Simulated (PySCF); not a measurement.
## Polarizability calculation of CH6AlNO

System: CH6AlNO.
Method: HF/6-31G*, RHF (PySCF 2.14.0).

The geometry comes from this level: PBE0-D4/def2-TZVP.

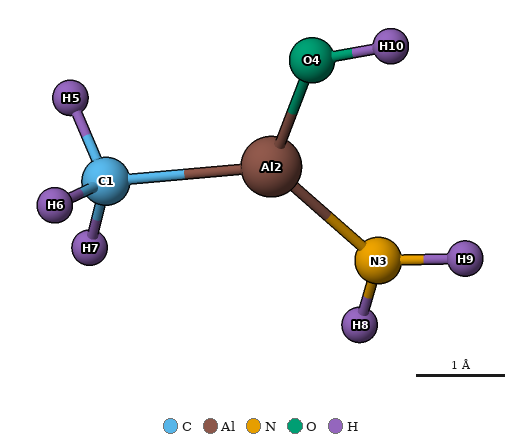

Fig. 1: The input geometry (ball-and-stick view, seen at a tilt; atoms are numbered from 1 in the order of the input). Sticks mark near contacts.

Input (calc.py)
```python
# [CH3][Al]([NH2])[OH]
import numpy
from pyscf import gto
from pyscf.prop.polarizability import rhf

mol = gto.Mole()
mol.atom = '''
C     -2.374063     2.001976    -0.150989
Al     0.680490    -0.022299    -0.290829
N      0.940139    -2.935501     1.335658
O      3.147906     1.079978    -2.030322
H     -3.076096     2.412991    -2.050920
H     -2.011991     3.824050     0.755701
H     -3.889056     1.068829     0.897053
H     -0.453156    -3.686478     2.392015
H      2.459101    -4.079919     1.359658
H      4.733575     0.239428    -2.211169
'''
mol.max_memory = 40
mol.verbose = 3
mol.charge = 0
mol.unit = 'bohr'
mol.basis = '6-31g*'
mol.build()

calc0 = mol.RHF()
calc0.direct_scf_tol = 1e-10
calc0.max_cycle = 60
calc0.conv_tol = 1e-08
calc0.kernel()

e_final = calc0.e_tot
print(f'total energy: {e_final:.8f} hartree')
pol = rhf.Polarizability(calc0)
alpha = pol.polarizability()
print('isotropic polarizability %.4f bohr^3' % (numpy.trace(alpha) / 3))
alpha_w = pol.polarizability_with_freq(freq=0.0774)
beta = pol.hyper_polarizability()
```

Run as:
```bash
OMP_NUM_THREADS=1 python calc.py
```

Log
```
converged SCF energy = -412.663771366358
total energy: -412.66377137 hartree
isotropic polarizability 35.4823 bohr^3
```

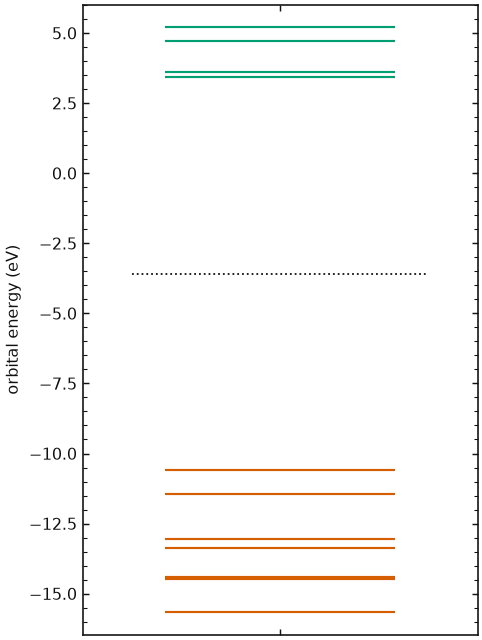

Fig. 2: Orbital energies near the frontier; the dotted line parts filled from empty levels, and levels within 0.02 eV of each other stand side by side. Highest filled −10.60 eV, lowest empty 3.42 eV, 14.02 eV apart.

Summary

| quantity | value |
| --- | --- |
| outcome | converged |
| total energy | −412.663771 hartree |
| basis functions | 72 |
| HOMO | −10.60 eV |
| LUMO | 3.42 eV |
| dipole moment | 2.17 D |
| hardware | 1 thread of Arm Neoverse V1, 24 GiB of memory available, shared host |
| wall time | 2 min |
| peak memory | 0.12 GiB |
